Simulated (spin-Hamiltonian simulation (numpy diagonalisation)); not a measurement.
# Simulated EPR of an arsenic-centred radical

A spin Hamiltonian for an arsenic-centred radical, solved numerically at 9.5 GHz and averaged over a powder, gives this EPR spectrum. It is a simulation with set parameters, not a fit to a sample.

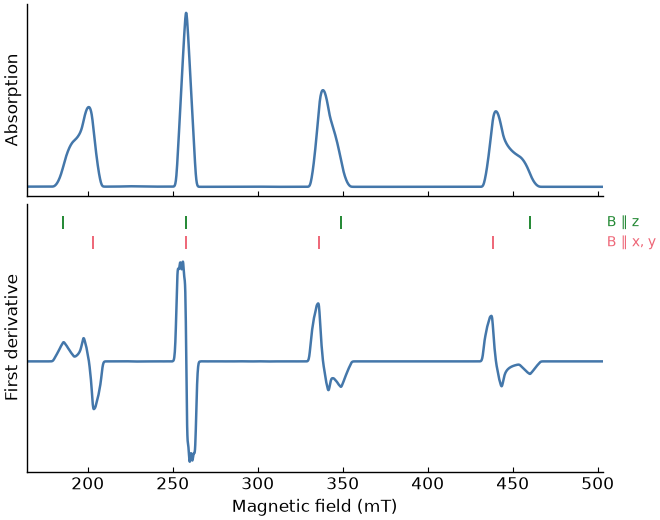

Parameters: spin S = 1/2; g = 2.0171; A⊥(⁷⁵As) = 2179 MHz and A∥(⁷⁵As) = 2549 MHz; two neighbouring Na atoms with an isotropic coupling of 41.9 MHz and a dipolar one of 1.30 MHz to ²³Na; line width 1.7 mT from peak to peak.

The marks above the curve show where single crystallites absorb with the field along the named axis, the nucleus included, without the splitting by neighbouring nuclei. The hyperfine coupling to ⁷⁵As, 2.55 GHz, is not small beside the microwave quantum of 9.5 GHz, so its lines don't lie evenly about the field of 336.5 mT that g alone would give. Within the plot the strongest are computed at 185.7, 257.6, 349.1 and 460.2 mT for a field along z.
